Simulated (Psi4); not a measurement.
CuNH₄: excited-state calculation

The run: excited-state calculation of CuNH₄ (Cu(NH3)H), SMILES [H][Cu]<-[NH3]. Method and program: EOM-CCSD/LANL2DZ, RHF (Psi4 1.11).

The geometry comes from this level: GFN2-xTB.

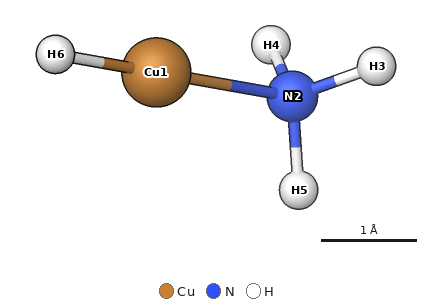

Fig. 1: The input geometry (ball-and-stick view, seen at a tilt; atoms are numbered from 1 in the order of the input). Sticks mark near contacts. Bond lengths as drawn: Cu–H 1.45 Å, Cu–N 1.97 Å and H–N 1.02 Å.

### Input (job.py)
```python
import psi4

psi4.set_memory(1600000000)
psi4.set_num_threads(1)
psi4.set_output_file('psi4.out', False)

mol = psi4.geometry("""
0 1
Cu
N 1 1.969313
H 2 1.018021 1 109.68925
H 2 1.018133 3 109.60388 1 119.36801
H 2 1.018009 3 109.62651 4 120.39918
H 1 1.445895 4 156.5754 2 -179.27025
symmetry c1
no_reorient
no_com
""")

psi4.set_options({
    'scf_type': 'disk_df',
    'num_frozen_docc': 0,
    'roots_per_irrep': [2],
    's_orthogonalization': 'lowdin',
})

e = psi4.properties("eom-ccsd/LANL2DZ", properties=['oscillator_strength'])
print(f'eom-ccsd/LANL2DZ energy: {e:.10f} Eh')
```

Hardware: 1 thread of AMD EPYC (Zen 5), 16 GiB of memory available, shared host.

Command:
```bash
python job.py
```

### Output
```
-----------------------------------------------------------------------
                               Psi4 1.11 release

    h
    h
    h

    -----------------------------------------------------------------------

    Memory:     1.5 GiB
    Threads:    1
                ecpint, einsums, f̶o̶r̶t̶e̶, gauxc, gcp, g̶d̶m̶a̶, geometric, g̶p̶u̶_̶d̶f̶c̶c̶,
                i̶n̶t̶e̶g̶r̶a̶t̶o̶r̶x̶x̶, i̶p̶i̶, libefp, m̶d̶i̶, m̶p̶2̶d̶, m̶r̶c̶c̶, ooo,
                o̶p̶e̶n̶f̶e̶r̶m̶i̶o̶n̶p̶s̶i̶4̶, pcmsolver, p̶s̶i̶4̶f̶o̶c̶k̶c̶i̶, p̶s̶i̶x̶a̶s̶,
                p̶y̶e̶i̶n̶s̶u̶m̶s̶, r̶e̶s̶p̶, s̶i̶m̶i̶n̶t̶, s̶n̶s̶m̶p̶2̶,
                v̶2̶r̶d̶m̶_̶c̶a̶s̶s̶c̶f̶
```

### Standard output
```
Traceback (most recent call last):
  [frames left out]
```

### What the run reported

| quantity | value |
| --- | --- |
| outcome | refused by the program |

### Diagnosis

Some settings of this run were drawn to be unusual or wrong (s_orthogonalization set to lowdin). The program refused the input.

Timing: the Psi4 run behind this (6 atoms in its input) lasted 0.54 s of wall time on one thread of AMD EPYC 9R45 (Zen 5). The machine was shared with other jobs.
